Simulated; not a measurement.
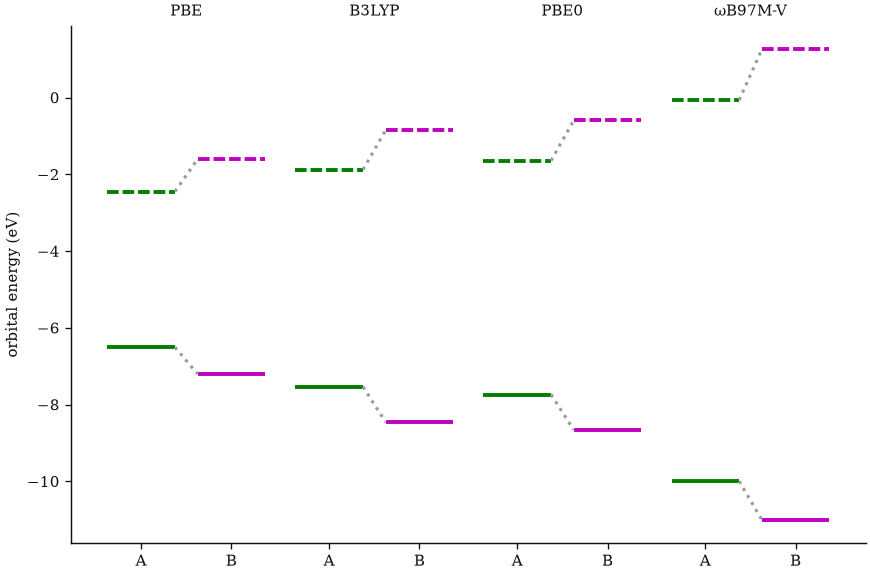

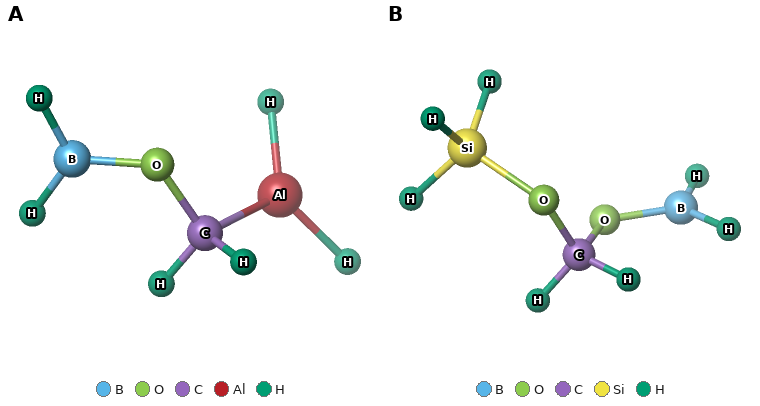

One change: A, CH₆AlBO (SMILES BO[CH2][AlH2]), becomes B, CH₇BO₂Si (SMILES BOCO[SiH3]). AlH₂ on C is replaced by SiH₃O (bound through O). HOMO (solid) and LUMO (dashed) computed in def2-TZVPP at PBE0-D4/def2-TZVP geometries, both minima by their frequencies, gas phase. Empty levels above zero depend strongly on the basis.

What does the change do to HOMO and LUMO?

PBE: the HOMO falls by 0.69 eV, the LUMO rises by 0.84 eV, and the separation goes from 4.06 to 5.59 eV. B3LYP: the HOMO falls by 0.92 eV, the LUMO rises by 1.02 eV, and the separation goes from 5.66 to 7.60 eV. PBE0: the HOMO falls by 0.92 eV, the LUMO rises by 1.05 eV, and the separation goes from 6.10 to 8.07 eV. ωB97M-V: the HOMO falls by 1.01 eV, the LUMO rises by 1.32 eV, and the separation goes from 9.93 to 12.26 eV.

Do the functionals agree on the effect?

They agree on the direction for both levels; the HOMO shift lies between −1.01 and −0.69 eV and the LUMO shift between 0.84 and 1.32 eV, while the separations themselves differ by up to 6.7 eV between functionals.

Known limits of this run: one conformer of each flexible molecule.
